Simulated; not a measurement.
## Molecular dynamics of WNH₇F₂ (part 1 of 3)

- system: WNH₇F₂
- method: RKS B3LYP/def2-SVP

It belongs to a series of runs on one base structure; here: dynamics from the highest image of the converged band. Figures and captions count atoms from 1; the log counts them from 0 in places.

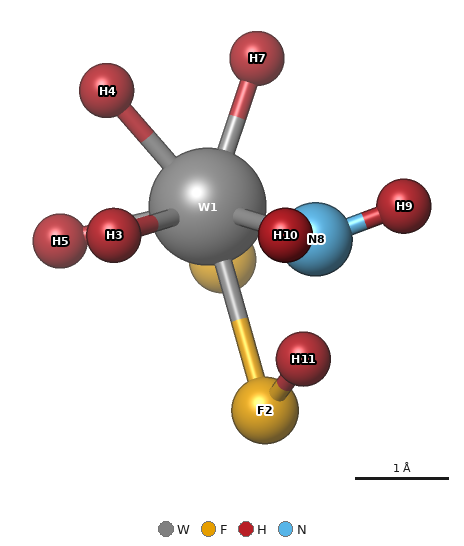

Figure 1. The input geometry (ball-and-stick view, seen at a tilt; atoms are numbered from 1 in the order of the input). Sticks mark near contacts. Bond lengths as drawn: F–H 1.07 Å, F–W 1.88 to 2.32 Å, H–N 1.02 Å, H–W 1.66 to 1.70 Å and N–W 2.08 Å.

The input:
```yaml
crystal:
  periodic: [false, false, false]
  atoms:
    - { symbol: W, position_ang: [0.028732, -0.487938, -0.004263] }
    - { symbol: F, position_ang: [-0.223513, -1.243276, 2.177655] }
    - { symbol: H, position_ang: [0.845927, 0.782916, 0.752904] }
    - { symbol: H, position_ang: [0.341595, 0.754036, -1.096967] }
    - { symbol: H, position_ang: [-0.746496, 0.952387, 0.288194] }
    - { symbol: F, position_ang: [-1.73273, -1.144326, -0.073515] }
    - { symbol: H, position_ang: [0.556431, -0.87205, -1.576424] }
    - { symbol: "N", position_ang: [1.753964, -1.241019, 0.883582] }
    - { symbol: H, position_ang: [2.083732, -2.137784, 0.513073] }
    - { symbol: H, position_ang: [2.554603, -0.684364, 1.174775] }
    - { symbol: H, position_ang: [0.808956, -1.383382, 1.923987] }
basis:
  gaussian: { orbitals: def2-SVP }
hamiltonian:
  xc: b3lyp
md:
  timestep: 0.5
  n_steps: 167
  ensemble: nve
  temperature: 100.0
  initial_velocities: maxwell_boltzmann
  seed: 6408
```

Machine: 2 threads of Intel Xeon @ 2.60GHz (Ice Lake), 24 GiB of memory available, shared host.

Run as:
```bash
dft run input.yaml --threads 2 --pin off --max-ram 3072MiB --backend cpu --events-out ev --progress --plain --runs-dir out
```

Log:
```
Engine: dft, x86_64-unknown-linux-gnu
Functional definition: B3LYP
  parameter a0 = 0.2
  parameter ax = 0.72
  parameter ac = 0.81
  exchange = (1 - a0 - ax)*slater_x + ax*b88_x + a0*exact_x
  correlation = (1 - ac)*vwn_rpa_c + ac*lyp_c
1185 factors; integrals over basis functions are off by at most 3.5e-4 eV
mean field evaluation 1: about -8851.8250 eV, gradient 6.3e1 eV
mean field evaluation 2: about -8826.0162 eV, gradient 1.3e2 eV
mean field evaluation 4: about -8858.9313 eV, gradient 9.6e0 eV
mean field evaluation 8: about -8859.2008 eV, gradient 5.0e-1 eV
mean field evaluation 16: about -8859.2012 eV, gradient 6.2e-5 eV
mean field -8859.20121609 eV, -325.5696397090 hartree, gradient 6.3e-5 eV, S^2 0.000000; 0 other end points of the search recorded, 0 dependent functions left out
the calculation of the forces begins
reference -8859.20152736 eV, -325.5696511480 hartree; 23, 23 occupied and 86, 86 virtual orbitals, 1185 factors
md step     0: t =     0.00 fs  T =   100.0 K  F+E_penalty+E_count = -8859.20121609 eV  E_kin = 0.116334 eV  conserved = -8859.08488209 eV  (29 SCF iters)
these checks for a lower state are left out or cut short: starts, cluster_reference, orbital_swaps, neighbouring_geometries, increment
1185 factors; integrals over basis functions are off by at most 3.6e-4 eV
mean field -8859.19860178 eV, -325.5695436349 hartree, gradient 1.4e-5 eV, S^2 0.000000; 0 other end points of the search recorded, 0 dependent functions left out
the calculation of the forces begins
reference -8859.19891293 eV, -325.5695550695 hartree; 23, 23 occupied and 86, 86 virtual orbitals, 1185 factors
md step     1: t =     0.50 fs  T =    97.8 K  F+E_penalty+E_count = -8859.19860178 eV  E_kin = 0.113762 eV  conserved = -8859.08483948 eV  (35 SCF iters)
[... from here on the SCF iterations and repeated set-up lines of each step are left out, up to the last step ...]
md step     2: t =     1.00 fs  T =    91.7 K  F+E_penalty+E_count = -8859.19134881 eV  E_kin = 0.106633 eV  conserved = -8859.08471580 eV  (35 SCF iters)
md step     3: t =     1.50 fs  T =    83.2 K  F+E_penalty+E_count = -8859.18140461 eV  E_kin = 0.096845 eV  conserved = -8859.08455990 eV  (35 SCF iters)
md step     4: t =     2.00 fs  T =    74.6 K  F+E_penalty+E_count = -8859.17121198 eV  E_kin = 0.086779 eV  conserved = -8859.08443325 eV  (36 SCF iters)
md step     5: t =     2.50 fs  T =    67.4 K  F+E_penalty+E_count = -8859.16275788 eV  E_kin = 0.078377 eV  conserved = -8859.08438098 eV  (37 SCF iters)
md step     6: t =     3.00 fs  T =    62.3 K  F+E_penalty+E_count = -8859.15687491 eV  E_kin = 0.072464 eV  conserved = -8859.08441085 eV  (38 SCF iters)
md step     7: t =     3.50 fs  T =    59.0 K  F+E_penalty+E_count = -8859.15311889 eV  E_kin = 0.068627 eV  conserved = -8859.08449222 eV  (38 SCF iters)
md step     8: t =     4.00 fs  T =    56.4 K  F+E_penalty+E_count = -8859.15023372 eV  E_kin = 0.065658 eV  conserved = -8859.08457593 eV  (38 SCF iters)
md step     9: t =     4.50 fs  T =    53.5 K  F+E_penalty+E_count = -8859.14691215 eV  E_kin = 0.062293 eV  conserved = -8859.08461912 eV  (37 SCF iters)
md step    10: t =     5.00 fs  T =    49.7 K  F+E_penalty+E_count = -8859.14247160 eV  E_kin = 0.057870 eV  conserved = -8859.08460172 eV  (37 SCF iters)
md step    11: t =     5.50 fs  T =    45.3 K  F+E_penalty+E_count = -8859.13717739 eV  E_kin = 0.052646 eV  conserved = -8859.08453119 eV  (37 SCF iters)
md step    12: t =     6.00 fs  T =    41.0 K  F+E_penalty+E_count = -8859.13212836 eV  E_kin = 0.047690 eV  conserved = -8859.08443817 eV  (36 SCF iters)
md step    13: t =     6.50 fs  T =    38.2 K  F+E_penalty+E_count = -8859.12877169 eV  E_kin = 0.044406 eV  conserved = -8859.08436572 eV  (38 SCF iters)
md step    14: t =     7.00 fs  T =    37.7 K  F+E_penalty+E_count = -8859.12822793 eV  E_kin = 0.043876 eV  conserved = -8859.08435203 eV  (38 SCF iters)
md step    15: t =     7.50 fs  T =    39.8 K  F+E_penalty+E_count = -8859.13069642 eV  E_kin = 0.046284 eV  conserved = -8859.08441235 eV  (31 SCF iters)
md step    16: t =     8.00 fs  T =    43.6 K  F+E_penalty+E_count = -8859.13522201 eV  E_kin = 0.050692 eV  conserved = -8859.08452955 eV  (36 SCF iters)
md step    17: t =     8.50 fs  T =    47.6 K  F+E_penalty+E_count = -8859.13997433 eV  E_kin = 0.055317 eV  conserved = -8859.08465735 eV  (35 SCF iters)
md step    18: t =     9.00 fs  T =    50.0 K  F+E_penalty+E_count = -8859.14296526 eV  E_kin = 0.058224 eV  conserved = -8859.08474113 eV  (35 SCF iters)
md step    19: t =     9.50 fs  T =    50.0 K  F+E_penalty+E_count = -8859.14289900 eV  E_kin = 0.058157 eV  conserved = -8859.08474188 eV  (35 SCF iters)
md step    20: t =    10.00 fs  T =    47.4 K  F+E_penalty+E_count = -8859.13977438 eV  E_kin = 0.055119 eV  conserved = -8859.08465536 eV  (36 SCF iters)
md step    21: t =    10.50 fs  T =    43.3 K  F+E_penalty+E_count = -8859.13494591 eV  E_kin = 0.050429 eV  conserved = -8859.08451644 eV  (35 SCF iters)
md step    22: t =    11.00 fs  T =    39.7 K  F+E_penalty+E_count = -8859.13057848 eV  E_kin = 0.046193 eV  conserved = -8859.08438504 eV  (35 SCF iters)
md step    23: t =    11.50 fs  T =    38.2 K  F+E_penalty+E_count = -8859.12871720 eV  E_kin = 0.044399 eV  conserved = -8859.08431819 eV  (35 SCF iters)
md step    24: t =    12.00 fs  T =    39.6 K  F+E_penalty+E_count = -8859.13040787 eV  E_kin = 0.046067 eV  conserved = -8859.08434136 eV  (36 SCF iters)
md step    25: t =    12.50 fs  T =    43.7 K  F+E_penalty+E_count = -8859.13530087 eV  E_kin = 0.050864 eV  conserved = -8859.08443713 eV  (36 SCF iters)
md step    26: t =    13.00 fs  T =    49.3 K  F+E_penalty+E_count = -8859.14190895 eV  E_kin = 0.057351 eV  conserved = -8859.08455837 eV  (37 SCF iters)
md step    27: t =    13.50 fs  T =    54.7 K  F+E_penalty+E_count = -8859.14833142 eV  E_kin = 0.063678 eV  conserved = -8859.08465390 eV  (37 SCF iters)
md step    28: t =    14.00 fs  T =    58.8 K  F+E_penalty+E_count = -8859.15305584 eV  E_kin = 0.068366 eV  conserved = -8859.08469022 eV  (35 SCF iters)
md step    29: t =    14.50 fs  T =    60.9 K  F+E_penalty+E_count = -8859.15549188 eV  E_kin = 0.070830 eV  conserved = -8859.08466157 eV  (35 SCF iters)
md step    30: t =    15.00 fs  T =    61.4 K  F+E_penalty+E_count = -8859.15607233 eV  E_kin = 0.071484 eV  conserved = -8859.08458844 eV  (36 SCF iters)
md step    31: t =    15.50 fs  T =    61.4 K  F+E_penalty+E_count = -8859.15593415 eV  E_kin = 0.071425 eV  conserved = -8859.08450925 eV  (36 SCF iters)
md step    32: t =    16.00 fs  T =    61.8 K  F+E_penalty+E_count = -8859.15631501 eV  E_kin = 0.071849 eV  conserved = -8859.08446615 eV  (35 SCF iters)
md step    33: t =    16.50 fs  T =    63.1 K  F+E_penalty+E_count = -8859.15789512 eV  E_kin = 0.073408 eV  conserved = -8859.08448687 eV  (30 SCF iters)
md step    34: t =    17.00 fs  T =    65.2 K  F+E_penalty+E_count = -8859.16037148 eV  E_kin = 0.075803 eV  conserved = -8859.08456883 eV  (35 SCF iters)
md step    35: t =    17.50 fs  T =    66.9 K  F+E_penalty+E_count = -8859.16250434 eV  E_kin = 0.077829 eV  conserved = -8859.08467553 eV  (35 SCF iters)
md step    36: t =    18.00 fs  T =    67.0 K  F+E_penalty+E_count = -8859.16268266 eV  E_kin = 0.077931 eV  conserved = -8859.08475132 eV  (35 SCF iters)
md step    37: t =    18.50 fs  T =    64.5 K  F+E_penalty+E_count = -8859.15978233 eV  E_kin = 0.075035 eV  conserved = -8859.08474778 eV  (35 SCF iters)
md step    38: t =    19.00 fs  T =    59.5 K  F+E_penalty+E_count = -8859.15390324 eV  E_kin = 0.069252 eV  conserved = -8859.08465107 eV  (35 SCF iters)
md step    39: t =    19.50 fs  T =    53.4 K  F+E_penalty+E_count = -8859.14657445 eV  E_kin = 0.062081 eV  conserved = -8859.08449330 eV  (35 SCF iters)
md step    40: t =    20.00 fs  T =    48.1 K  F+E_penalty+E_count = -8859.14025136 eV  E_kin = 0.055910 eV  conserved = -8859.08434156 eV  (36 SCF iters)
md step    41: t =    20.50 fs  T =    45.6 K  F+E_penalty+E_count = -8859.13728480 eV  E_kin = 0.053020 eV  conserved = -8859.08426504 eV  (37 SCF iters)
md step    42: t =    21.00 fs  T =    46.9 K  F+E_penalty+E_count = -8859.13886034 eV  E_kin = 0.054562 eV  conserved = -8859.08429856 eV  (37 SCF iters)
md step    43: t =    21.50 fs  T =    51.6 K  F+E_penalty+E_count = -8859.14446053 eV  E_kin = 0.060036 eV  conserved = -8859.08442472 eV  (37 SCF iters)
md step    44: t =    22.00 fs  T =    58.1 K  F+E_penalty+E_count = -8859.15212027 eV  E_kin = 0.067534 eV  conserved = -8859.08458643 eV  (35 SCF iters)
md step    45: t =    22.50 fs  T =    64.1 K  F+E_penalty+E_count = -8859.15929654 eV  E_kin = 0.074578 eV  conserved = -8859.08471857 eV  (35 SCF iters)
md step    46: t =    23.00 fs  T =    68.0 K  F+E_penalty+E_count = -8859.16388080 eV  E_kin = 0.079104 eV  conserved = -8859.08477648 eV  (35 SCF iters)
md step    47: t =    23.50 fs  T =    68.9 K  F+E_penalty+E_count = -8859.16491164 eV  E_kin = 0.080163 eV  conserved = -8859.08474838 eV  (35 SCF iters)
md step    48: t =    24.00 fs  T =    67.2 K  F+E_penalty+E_count = -8859.16278305 eV  E_kin = 0.078131 eV  conserved = -8859.08465199 eV  (36 SCF iters)
md step    49: t =    24.50 fs  T =    64.0 K  F+E_penalty+E_count = -8859.15897860 eV  E_kin = 0.074454 eV  conserved = -8859.08452481 eV  (35 SCF iters)
md step    50: t =    25.00 fs  T =    61.1 K  F+E_penalty+E_count = -8859.15548038 eV  E_kin = 0.071068 eV  conserved = -8859.08441266 eV  (31 SCF iters)
md step    51: t =    25.50 fs  T =    59.9 K  F+E_penalty+E_count = -8859.15404324 eV  E_kin = 0.069687 eV  conserved = -8859.08435576 eV  (36 SCF iters)
md step    52: t =    26.00 fs  T =    61.2 K  F+E_penalty+E_count = -8859.15555813 eV  E_kin = 0.071183 eV  conserved = -8859.08437482 eV  (36 SCF iters)
md step    53: t =    26.50 fs  T =    64.7 K  F+E_penalty+E_count = -8859.15973260 eV  E_kin = 0.075272 eV  conserved = -8859.08446028 eV  (36 SCF iters)
md step    54: t =    27.00 fs  T =    69.3 K  F+E_penalty+E_count = -8859.16524612 eV  E_kin = 0.080673 eV  conserved = -8859.08457358 eV  (35 SCF iters)
md step    55: t =    27.50 fs  T =    73.7 K  F+E_penalty+E_count = -8859.17035223 eV  E_kin = 0.085690 eV  conserved = -8859.08466255 eV  (35 SCF iters)
md step    56: t =    28.00 fs  T =    76.5 K  F+E_penalty+E_count = -8859.17368140 eV  E_kin = 0.088995 eV  conserved = -8859.08468676 eV  (36 SCF iters)
md step    57: t =    28.50 fs  T =    77.6 K  F+E_penalty+E_count = -8859.17486204 eV  E_kin = 0.090223 eV  conserved = -8859.08463865 eV  (35 SCF iters)
md step    58: t =    29.00 fs  T =    77.4 K  F+E_penalty+E_count = -8859.17463173 eV  E_kin = 0.090082 eV  conserved = -8859.08454971 eV  (35 SCF iters)
md step    59: t =    29.50 fs  T =    77.3 K  F+E_penalty+E_count = -8859.17435231 eV  E_kin = 0.089878 eV  conserved = -8859.08447427 eV  (35 SCF iters)
md step    60: t =    30.00 fs  T =    78.0 K  F+E_penalty+E_count = -8859.17518015 eV  E_kin = 0.090722 eV  conserved = -8859.08445770 eV  (35 SCF iters)
md step    61: t =    30.50 fs  T =    79.8 K  F+E_penalty+E_count = -8859.17737438 eV  E_kin = 0.092865 eV  conserved = -8859.08450904 eV  (35 SCF iters)
md step    62: t =    31.00 fs  T =    82.1 K  F+E_penalty+E_count = -8859.18015653 eV  E_kin = 0.095560 eV  conserved = -8859.08459621 eV  (35 SCF iters)
md step    63: t =    31.50 fs  T =    83.8 K  F+E_penalty+E_count = -8859.18218492 eV  E_kin = 0.097516 eV  conserved = -8859.08466917 eV  (35 SCF iters)
md step    64: t =    32.00 fs  T =    83.9 K  F+E_penalty+E_count = -8859.18231752 eV  E_kin = 0.097628 eV  conserved = -8859.08468929 eV  (36 SCF iters)
md step    65: t =    32.50 fs  T =    82.2 K  F+E_penalty+E_count = -8859.18021561 eV  E_kin = 0.095569 eV  conserved = -8859.08464684 eV  (36 SCF iters)
md step    66: t =    33.00 fs  T =    79.0 K  F+E_penalty+E_count = -8859.17650978 eV  E_kin = 0.091949 eV  conserved = -8859.08456071 eV  (35 SCF iters)
md step    67: t =    33.50 fs  T =    75.7 K  F+E_penalty+E_count = -8859.17252526 eV  E_kin = 0.088060 eV  conserved = -8859.08446486 eV  (35 SCF iters)
md step    68: t =    34.00 fs  T =    73.4 K  F+E_penalty+E_count = -8859.16975506 eV  E_kin = 0.085360 eV  conserved = -8859.08439474 eV  (31 SCF iters)
md step    69: t =    34.50 fs  T =    73.0 K  F+E_penalty+E_count = -8859.16930046 eV  E_kin = 0.084924 eV  conserved = -8859.08437628 eV  (37 SCF iters)
md step    70: t =    35.00 fs  T =    74.8 K  F+E_penalty+E_count = -8859.17145289 eV  E_kin = 0.087033 eV  conserved = -8859.08441945 eV  (37 SCF iters)
md step    71: t =    35.50 fs  T =    78.2 K  F+E_penalty+E_count = -8859.17553679 eV  E_kin = 0.091024 eV  conserved = -8859.08451290 eV  (35 SCF iters)
md step    72: t =    36.00 fs  T =    82.1 K  F+E_penalty+E_count = -8859.18009683 eV  E_kin = 0.095474 eV  conserved = -8859.08462290 eV  (35 SCF iters)
md step    73: t =    36.50 fs  T =    84.9 K  F+E_penalty+E_count = -8859.18343481 eV  E_kin = 0.098733 eV  conserved = -8859.08470213 eV  (35 SCF iters)
md step    74: t =    37.00 fs  T =    85.7 K  F+E_penalty+E_count = -8859.18435117 eV  E_kin = 0.099643 eV  conserved = -8859.08470856 eV  (35 SCF iters)
md step    75: t =    37.50 fs  T =    84.4 K  F+E_penalty+E_count = -8859.18278662 eV  E_kin = 0.098157 eV  conserved = -8859.08462917 eV  (37 SCF iters)
md step    76: t =    38.00 fs  T =    82.1 K  F+E_penalty+E_count = -8859.18000609 eV  E_kin = 0.095513 eV  conserved = -8859.08449341 eV  (36 SCF iters)
md step    77: t =    38.50 fs  T =    80.6 K  F+E_penalty+E_count = -8859.17812971 eV  E_kin = 0.093765 eV  conserved = -8859.08436466 eV  (36 SCF iters)
md step    78: t =    39.00 fs  T =    81.5 K  F+E_penalty+E_count = -8859.17915647 eV  E_kin = 0.094849 eV  conserved = -8859.08430792 eV  (36 SCF iters)
md step    79: t =    39.50 fs  T =    85.6 K  F+E_penalty+E_count = -8859.18396658 eV  E_kin = 0.099612 eV  conserved = -8859.08435444 eV  (36 SCF iters)
md step    80: t =    40.00 fs  T =    92.3 K  F+E_penalty+E_count = -8859.19184528 eV  E_kin = 0.107360 eV  conserved = -8859.08448490 eV  (35 SCF iters)
md step    81: t =    40.50 fs  T =    99.8 K  F+E_penalty+E_count = -8859.20077326 eV  E_kin = 0.116130 eV  conserved = -8859.08464347 eV  (35 SCF iters)
md step    82: t =    41.00 fs  T =   106.2 K  F+E_penalty+E_count = -8859.20827944 eV  E_kin = 0.123511 eV  conserved = -8859.08476893 eV  (35 SCF iters)
md step    83: t =    41.50 fs  T =   109.7 K  F+E_penalty+E_count = -8859.21240137 eV  E_kin = 0.127583 eV  conserved = -8859.08481841 eV  (35 SCF iters)
md step    84: t =    42.00 fs  T =   109.7 K  F+E_penalty+E_count = -8859.21236947 eV  E_kin = 0.127592 eV  conserved = -8859.08477723 eV  (35 SCF iters)
md step    85: t =    42.50 fs  T =   106.7 K  F+E_penalty+E_count = -8859.20884219 eV  E_kin = 0.124182 eV  conserved = -8859.08465976 eV  (35 SCF iters)
md step    86: t =    43.00 fs  T =   102.4 K  F+E_penalty+E_count = -8859.20367239 eV  E_kin = 0.119166 eV  conserved = -8859.08450609 eV  (30 SCF iters)
md step    87: t =    43.50 fs  T =    98.8 K  F+E_penalty+E_count = -8859.19926140 eV  E_kin = 0.114887 eV  conserved = -8859.08437438 eV  (35 SCF iters)
md step    88: t =    44.00 fs  T =    97.4 K  F+E_penalty+E_count = -8859.19764494 eV  E_kin = 0.113323 eV  conserved = -8859.08432158 eV  (36 SCF iters)
md step    89: t =    44.50 fs  T =    99.1 K  F+E_penalty+E_count = -8859.19961621 eV  E_kin = 0.115239 eV  conserved = -8859.08437710 eV  (36 SCF iters)
md step    90: t =    45.00 fs  T =   103.0 K  F+E_penalty+E_count = -8859.20429388 eV  E_kin = 0.119772 eV  conserved = -8859.08452196 eV  (37 SCF iters)
md step    91: t =    45.50 fs  T =   107.2 K  F+E_penalty+E_count = -8859.20943236 eV  E_kin = 0.124741 eV  conserved = -8859.08469176 eV  (36 SCF iters)
md step    92: t =    46.00 fs  T =   109.7 K  F+E_penalty+E_count = -8859.21241648 eV  E_kin = 0.127610 eV  conserved = -8859.08480686 eV  (35 SCF iters)
md step    93: t =    46.50 fs  T =   108.9 K  F+E_penalty+E_count = -8859.21148897 eV  E_kin = 0.126678 eV  conserved = -8859.08481113 eV  (35 SCF iters)
md step    94: t =    47.00 fs  T =   104.8 K  F+E_penalty+E_count = -8859.20660049 eV  E_kin = 0.121897 eV  conserved = -8859.08470330 eV  (35 SCF iters)
md step    95: t =    47.50 fs  T =    98.8 K  F+E_penalty+E_count = -8859.19942733 eV  E_kin = 0.114890 eV  conserved = -8859.08453728 eV  (35 SCF iters)
```

The B3LYP/def2-SVP dynamics run behind this (11 atoms in its input) took 8.3 min of wall time on 2 threads of Intel Xeon at 2.6 GHz (Ice Lake). The machine was shared, so the time is rough. The program was a development build.
